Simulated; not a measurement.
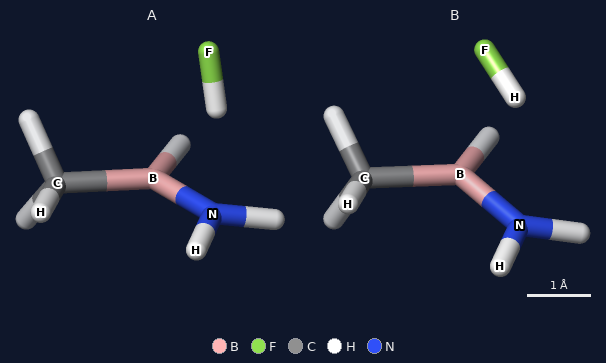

Two geometries of CH7BFN, drawn at one scale. One is the start of a relaxation, the other its converged end. A stick model, seen at a tilt.

Theory: RKS PBE0-D4/def2-SVP. (no spin polarisation; force threshold 0.03 eV/Å; at most 50 steps)

Which geometry has the lower energy?

Structure A is the relaxed one. The run was meant to prepare an end point of a later path (reaction) calculation, from a guessed geometry; whether the relaxed structure still is that end point isn't judged here. The atom that moves furthest after the best rigid fit is the F atom (0.53 Å). Largest moves by element: F 0.53 Å, H 0.29 Å, N 0.20 Å, C 0.11 Å, B 0.10 Å. Near-neighbour distances that change, for instance: B–N 1.479 → 1.412 Å, F–H 0.925 → 0.938 Å, B–H 1.206 → 1.210 Å. The energy falls by 20.5 kJ/mol in 6 accepted moves (7 points after the start). Largest force component: 2.1 eV/Å at the start, 0.027 eV/Å at the end. The line search rejected the trial step at point 3 of the run, counted from 0.

Limits of the set-up: the start holds two separate molecules, 2.2 Å apart at their closest, whose relative position is a soft coordinate.

Run time: the PBE0-D4/def2-SVP relaxation behind this (11 atoms in its input) took 18 s (wall time) on 2 threads of Arm Neoverse V1, with a peak memory of 0.17 GiB. Launch command: `dft run input.yaml --threads 2 --pin off --max-ram 3072MiB --backend cpu --events-out ev --progress --plain --runs-dir out`. The host was shared, so the time is rough. The program was a development build.
